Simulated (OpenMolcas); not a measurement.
# triplet SiO2: a chain of runs

Wanted: the energy (UHF/STO-3G), then a single-point energy (CASSCF(4,4)/STO-3G), then the energy (CASPT2(4,4)/STO-3G), then the energy (SC-NEVPT2(4,4)/STO-3G), then a single-point energy (MRCI(4,4)/STO-3G) of triplet SiO2. 

The calculation is run with OpenMolcas 26.06.

3 further runs of the same task are left out: 3 that didn't finish.

## 1. The system as given

The species is SiO2 (3 atoms), meant as a triplet with charge 0. SMILES of the parent species: `O=[Si]=O`. Geometry: relaxed at PBE0-D4/def2-TZVP. That shape belongs to the parent species and isn't relaxed for this state.

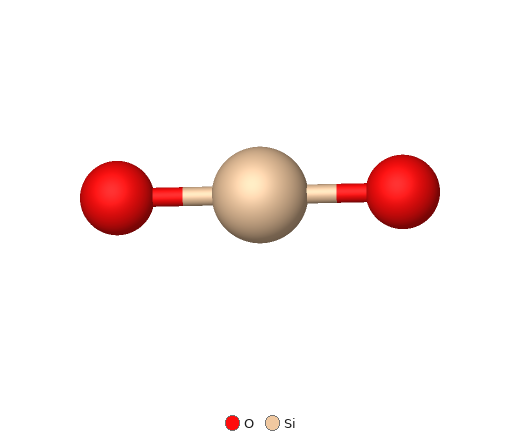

Viewed from a chosen angle; oxygen red, silicon light orange.

## 2. The energy at UHF/STO-3G (run 1)

step1.input

```
&gateway
baslib=$CurrDir
coord
3
bohr
O      1.31851861     2.32360724     0.98031432
Si    -0.00001890     0.00000000     0.00000000
O     -1.31851861    -2.32362614    -0.98031432
basis=STO-3G
group=NoSym
&seward
&scf
uhf
spin=3
scramble=0.25
prorbitals=1 1
```

The basis set STO-3G is read from a file made from the Basis Set Exchange's data (not shown).

Command:

```
$ export MOLCAS_MEM=1860
$ pymolcas step1.input > step1.log
```

What it wrote:

```text
--- Start Module: gateway ---
[...]
--- Stop Module: gateway /rc=_RC_ALL_IS_WELL_ ---
--- Start Module: seward ---
[...]
      Basis functions           19
--- Stop Module: seward /rc=_RC_ALL_IS_WELL_ ---
--- Start Module: scf ---
[...]
       Convergence after 308 Iterations
[...]
::    Total SCF energy                               -433.0590972008
[...]
      Total spin, S                                     1.1259359715
[...]
      Total electronic charge=   30.000000
      Total            charge=   -0.000000
[...]
      Dipole Moment (debye):
      Origin of the operator (angstrom)=   -0.0000   -0.0000   -0.0000
                   X= -1.1180E-02               Y=  5.5352E-03               Z=  1.9250E-03           Total=  1.2623E-02
      Quadrupole Moment (debye*angstrom):
[...]
--- Stop Module: scf /rc=_RC_ALL_IS_WELL_ ---
[...]
```

Wall time 9.3 s (1 thread of Arm Neoverse V1, shared host); peak memory 0.37 GiB.

## 3. The energy at CASSCF(4,4)/STO-3G (run 2)

step2.input

```
&gateway
  baslib=$CurrDir
  coord
  3
  bohr
  O      1.31851861     2.32360724     0.98031432
  Si    -0.00001890     0.00000000     0.00000000
  O     -1.31851861    -2.32362614    -0.98031432
  basis=STO-3G
  group=NoSym

&seward

&rasscf
  fileorb=$CurrDir/step1.UnaOrb
  spin=3
  nactel=4 0 0
  inactive=13
  ras2=4
  orblisting=Nothing
```

The basis set STO-3G is read from a file made from the Basis Set Exchange's data (not shown).

Command:

```
$ export MOLCAS_MEM=1860
$ pymolcas step2.input > step2.log
```

What it wrote:

```text
--- Start Module: gateway ---
[...]
--- Stop Module: gateway /rc=_RC_ALL_IS_WELL_ ---
--- Start Module: seward ---
[...]
      Basis functions           19
--- Stop Module: seward /rc=_RC_ALL_IS_WELL_ ---
--- Start Module: rasscf ---
[...]
      Number of active orbitals                  4
[...]
      Spin quantum number                      1.0
[...]
      Active orbitals                            4
[...]
      Number of CSFs                            15
[...]
      Number of root(s) required                 1
[...]
      Convergence after 16 iterations
[...]
      printout of CI-coefficients larger than  0.05 for root  1
      energy=    -433.090371
      conf/sym  1111     Coeff  Weight
             1  2uu0  -0.91596 0.83898
             4  u20u  -0.20786 0.04321
             6  uduu  -0.14776 0.02183
             9  uudu   0.05628 0.00317
            10  uuud   0.11038 0.01218
            12  u02u   0.20786 0.04321
[...]
      Natural orbitals and occupation numbers for root  1
      sym 1:   1.801565   1.000000   1.000000   0.198435
      ************************************************************************************************************************
      *                                                    Final results                                                     *
[...]
::    RASSCF root number  1 Total energy:   -433.09037128
[...]
      Total electronic charge=   30.000000
      Total            charge=   -0.000000
[...]
      Dipole Moment (debye):
      Origin of the operator (angstrom)=   -0.0000   -0.0000   -0.0000
                   X=  5.2349E-05               Y= -3.3042E-05               Z=  1.5066E-05           Total=  6.3712E-05
      Quadrupole Moment (debye*angstrom):
[...]
--- Stop Module: rasscf /rc=_RC_ALL_IS_WELL_ ---
[...]
```

Wall time 1.9 s (1 thread of Arm Neoverse V1, shared host); peak memory 0.37 GiB.

## 4. A single-point energy at CASPT2(4,4)/STO-3G (run 3)

step3.input

```
&gateway
  baslib = $CurrDir
  coord
  3
  bohr
  O      1.31851861     2.32360724     0.98031432
  Si    -0.00001890     0.00000000     0.00000000
  O     -1.31851861    -2.32362614    -0.98031432
  basis = STO-3G
  group = NoSym

&seward

&rasscf
  fileorb = $CurrDir/step2.RasOrb
  spin = 3
  nactel = 4 0 0
  inactive = 13
  ras2 = 4
  orblisting = Nothing

&caspt2
  imaginary = 0.1
  frozen = 7
```

The basis set STO-3G is read from a file made from the Basis Set Exchange's data (not shown).

Command:

```
$ export MOLCAS_MEM=1860
$ pymolcas step3.input > step3.log
```

What it wrote:

```text
--- Start Module: gateway ---
[...]
--- Stop Module: gateway /rc=_RC_ALL_IS_WELL_ ---
[...]
      Basis functions           19
[...]
--- Start Module: rasscf ---
[...]
      Number of active orbitals                  4
[...]
      Spin quantum number                      1.0
[...]
      Active orbitals                            4
[...]
      Number of CSFs                            15
[...]
      Number of root(s) required                 1
[...]
      Convergence after  4 iterations
[...]
      printout of CI-coefficients larger than  0.05 for root  1
      energy=    -433.090371
      conf/sym  1111     Coeff  Weight
             1  2uu0  -0.91596 0.83898
             4  u20u  -0.20854 0.04349
             6  uduu  -0.13932 0.01941
             9  uudu   0.07091 0.00503
            10  uuud   0.11038 0.01218
            12  u02u   0.20854 0.04349
[...]
      Natural orbitals and occupation numbers for root  1
      sym 1:   1.801565   1.000000   1.000000   0.198435
      ************************************************************************************************************************
      *                                                    Final results                                                     *
[...]
::    RASSCF root number  1 Total energy:   -433.09037128
[...]
      Total electronic charge=   30.000000
      Total            charge=   -0.000000
[...]
      Dipole Moment (debye):
      Origin of the operator (angstrom)=   -0.0000   -0.0000   -0.0000
                   X=  5.5047E-05               Y= -3.4388E-05               Z=  1.4645E-05           Total=  6.6537E-05
      Quadrupole Moment (debye*angstrom):
[...]
--- Stop Module: rasscf /rc=_RC_ALL_IS_WELL_ ---
--- Start Module: caspt2 ---
[...]
 ###    WARNING: User changed nr of frozen orbitals.                         ###
 ###############################################################################
[...]
      E2 (Variational):          -0.1037736109
      Total energy:            -433.1941448957
[...]
      Reference weight:           0.93171
[...]
::    CASPT2 Root  1     Total energy:   -433.19414490
[...]
--- Stop Module: caspt2 /rc=_RC_ALL_IS_WELL_ ---
[...]
```

It took 1.7 s on 1 thread of Arm Neoverse V1, shared host; peak memory 0.37 GiB.

## 5. A single-point energy at SC-NEVPT2(4,4)/STO-3G (run 4)

step4.inp

```
* O2Si NEVPT2

&GATEWAY
  BasLib=$CurrDir
  Coord
  3
  bohr
  O      1.31851861     2.32360724     0.98031432
  Si    -0.00001890     0.00000000     0.00000000
  O     -1.31851861    -2.32362614    -0.98031432
  Basis=STO-3G
  Group=NoSym

&SEWARD

&RASSCF
  FileOrb=$CurrDir/step2.RasOrb
  Spin=3
  Nactel=4 0 0
  Inactive=13
  Ras2=4
  OrbListing=Nothing

&CASPT2
  SC-NEVPT2
  Frozen=7
```

The basis set STO-3G is read from a file made from the Basis Set Exchange's data (not shown).

Command:

```
$ export MOLCAS_MEM=1860
$ pymolcas step4.inp > step4.log
```

What it wrote:

```text
--- Start Module: gateway ---
[...]
--- Stop Module: gateway /rc=_RC_ALL_IS_WELL_ ---
[...]
      Basis functions           19
[...]
--- Start Module: rasscf ---
[...]
      Number of active orbitals                  4
[...]
      Spin quantum number                      1.0
[...]
      Active orbitals                            4
[...]
      Number of CSFs                            15
[...]
      Number of root(s) required                 1
[...]
      Convergence after  4 iterations
[...]
      printout of CI-coefficients larger than  0.05 for root  1
      energy=    -433.090371
      conf/sym  1111     Coeff  Weight
             1  2uu0  -0.91596 0.83898
             4  u20u  -0.20854 0.04349
             6  uduu  -0.13932 0.01941
             9  uudu   0.07091 0.00503
            10  uuud   0.11038 0.01218
            12  u02u   0.20854 0.04349
[...]
      Natural orbitals and occupation numbers for root  1
      sym 1:   1.801565   1.000000   1.000000   0.198435
      ************************************************************************************************************************
      *                                                    Final results                                                     *
[...]
::    RASSCF root number  1 Total energy:   -433.09037128
[...]
      Total electronic charge=   30.000000
      Total            charge=   -0.000000
[...]
      Dipole Moment (debye):
      Origin of the operator (angstrom)=   -0.0000   -0.0000   -0.0000
                   X=  5.5047E-05               Y= -3.4388E-05               Z=  1.4645E-05           Total=  6.6537E-05
      Quadrupole Moment (debye*angstrom):
[...]
--- Stop Module: rasscf /rc=_RC_ALL_IS_WELL_ ---
--- Start Module: caspt2 ---
[...]
 ###    WARNING: User changed nr of frozen orbitals.                         ###
 ###############################################################################
[...]
      E2 (Variational):          -0.0996157569
[...]
      E2 (Variational):          -0.0987600069
      Total energy:            -433.1891312916
[...]
      Reference weight:           0.93959
[...]
::    SC-NEVPT2 Root  1     Total energy:   -433.18913129
[...]
--- Stop Module: caspt2 /rc=_RC_ALL_IS_WELL_ ---
[...]
```

Run time: 1.8 s. Hardware: 1 thread of Arm Neoverse V1, shared host; peak memory 0.37 GiB.

## 6. A single-point energy at MRCI(4,4)/STO-3G (run 5)

step5.input

```
* O2Si MRCI

&GATEWAY
  BasLib = $CurrDir
  Coord
  3
  bohr
  O      1.31851861     2.32360724     0.98031432
  Si    -0.00001890     0.00000000     0.00000000
  O     -1.31851861    -2.32362614    -0.98031432
  Basis = STO-3G
  Group = NoSym

&SEWARD

&RASSCF
  FileOrb = $CurrDir/step2.RasOrb
  Spin = 3
  Nactel = 4 0 0
  Inactive = 13
  Ras2 = 4
  OrbListing = Nothing

&MOTRA
  LumOrb
  Frozen = 7

&GUGA
  Electrons = 16
  Spin = 3
  Inactive = 6
  Active = 4
  CIAll = 1

&MRCI
  SDCI
```

The basis set STO-3G is read from a file made from the Basis Set Exchange's data (not shown).

Command:

```
$ export MOLCAS_MEM=1860
$ pymolcas step5.input > step5.log
```

What it wrote:

```text
--- Start Module: gateway ---
[...]
--- Stop Module: gateway /rc=_RC_ALL_IS_WELL_ ---
[...]
      Basis functions           19
[...]
      Number of active orbitals                  4
[...]
      Spin quantum number                      1.0
[...]
      Active orbitals                            4
[...]
      Number of CSFs                            15
[...]
      Number of root(s) required                 1
[...]
      Convergence after  4 iterations
[...]
      printout of CI-coefficients larger than  0.05 for root  1
      energy=    -433.090371
      conf/sym  1111     Coeff  Weight
             1  2uu0  -0.91596 0.83898
             4  u20u  -0.20854 0.04349
             6  uduu  -0.13932 0.01941
             9  uudu   0.07091 0.00503
            10  uuud   0.11038 0.01218
            12  u02u   0.20854 0.04349
[...]
      Natural orbitals and occupation numbers for root  1
      sym 1:   1.801565   1.000000   1.000000   0.198435
      ************************************************************************************************************************
      *                                                    Final results                                                     *
[...]
::    RASSCF root number  1 Total energy:   -433.09037128
[...]
      Dipole Moment (debye):
      Origin of the operator (angstrom)=   -0.0000   -0.0000   -0.0000
                   X=  5.5047E-05               Y= -3.4388E-05               Z=  1.4645E-05           Total=  6.6537E-05
      Quadrupole Moment (debye*angstrom):
[...]
      *** WARNING: Default frozen orbitals is overwritten by user input.
      *** Default values:   4
[...]
--- Start Module: guga ---
[...]
--- Stop Module: guga /rc=_RC_ALL_IS_WELL_ ---
--- Start Module: mrci ---
[...]
       (But an ACPF correction will be computed)
       USE THE DEFAULT ACPF G-VALUE GFAC=  0.12500000000000000
[...]
                      CI ENERGY:  -433.21570899
[...]
                ACPF CORRECTION:    -0.01695647
[...]
      Total electronic charge=   30.000000
      Total            charge=   -0.000000
[...]
     ACPF CORRECTION:     -0.01695647
[...]
  CI State   1     Total energy:   -433.21570899     QDav:     -0.01976073     QACPF:     -0.01695647
[...]
--- Stop Module: mrci /rc=_RC_ALL_IS_WELL_ ---
[...]
```

Wall time 3.6 s (1 thread of Arm Neoverse V1, shared host); peak memory 0.37 GiB.

## 7. Summary of results

| quantity | value |
| --- | --- |
| run 1, UHF/STO-3G: total energy | -433.05910 Eh |
| run 1, UHF/STO-3G: dipole moment | 0.01 D |
| run 1, UHF/STO-3G: HOMO energy (highest over α and β) | -3.02 eV |
| run 1, UHF/STO-3G: LUMO energy (lowest over α and β) | 7.74 eV |
| run 1, UHF/STO-3G: ⟨S²⟩ | 2.394 |
| run 2, CASSCF(4,4)/STO-3G: total energy | -433.09037 Eh |
| run 2, CASSCF(4,4)/STO-3G: dipole moment (CASSCF density) | 0.00 D |
| run 3, CASPT2(4,4)/STO-3G: total energy | -433.19414 Eh |
| run 3, CASPT2(4,4)/STO-3G: dipole moment (CASSCF density) | 0.00 D |
| run 4, SC-NEVPT2(4,4)/STO-3G: total energy | -433.18913 Eh |
| run 4, SC-NEVPT2(4,4)/STO-3G: dipole moment (CASSCF density) | 0.00 D |
| run 5, MRCI(4,4)/STO-3G: total energy | -433.21571 Eh |
| run 5, MRCI(4,4)/STO-3G: dipole moment (CASSCF density) | 0.00 D |

What this shows: ⟨S²⟩ (run 1, UHF/STO-3G) is 2.39 where a pure triplet has 2.00: the reference is spin-contaminated. Mulliken charges (run 1, UHF/STO-3G) run from -0.32 on O1 to +0.63 on Si2. Mulliken charges (run 2, CASSCF(4,4)/STO-3G) run from -0.34 on O1 to +0.68 on Si2; they depend strongly on the basis. Mulliken charges (run 5, MRCI(4,4)/STO-3G) of the CASSCF density run from -0.34 on O1 to +0.68 on Si2.
